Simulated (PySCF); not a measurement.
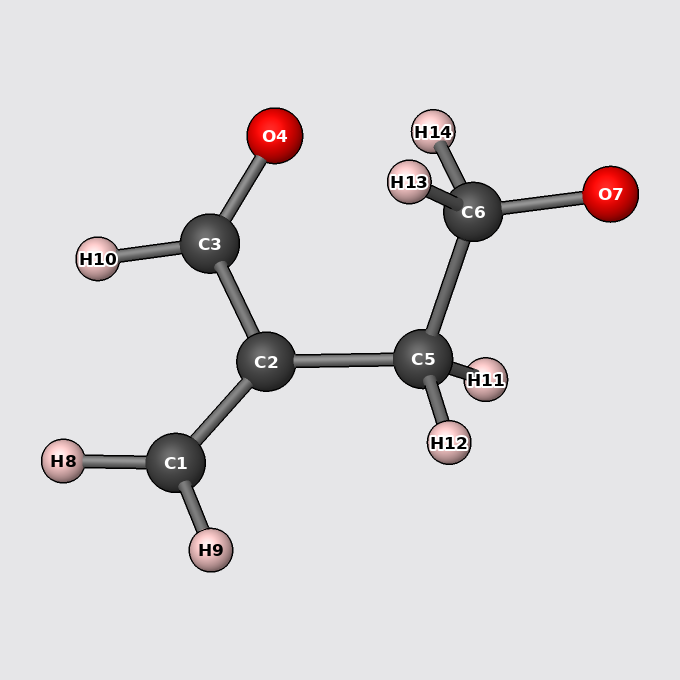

The questions are on Mulliken spin populations. Charge 0, doublet. The computed structure is the end point of a GFN2-xTB optimisation. No frequency run is at hand to confirm it as a minimum. Method: UKS B3LYP, pcH-1 on C H O, non-relativistic (PySCF 2.14.0).

### Which atom carries the largest spin population?

O7 (0.80 e).

### Which atom has the lowest spin population?

C6 (−0.06 e); a negative value comes from spin polarisation.

Give the Mulliken spin populations atom by atom.

```tsv
atom	value (e)
C1	0.01
C2	0.00
C3	0.00
O4	0.03
C5	0.02
C6	−0.06
O7	0.80
H8	0.00
H9	0.00
H10	0.00
H11	0.00
H12	0.01
H13	0.05
H14	0.15
```

The run warned: orbitally degenerate or nearly so: second-order g, spin-orbit hyperfine and D do not apply.

Mulliken values depend strongly on the basis set.

The PySCF run behind this (14 atoms in its input) took 47 s of wall time on one thread of Arm Neoverse V2, with a peak memory of 0.99 GiB. The host was shared, so the time is rough.
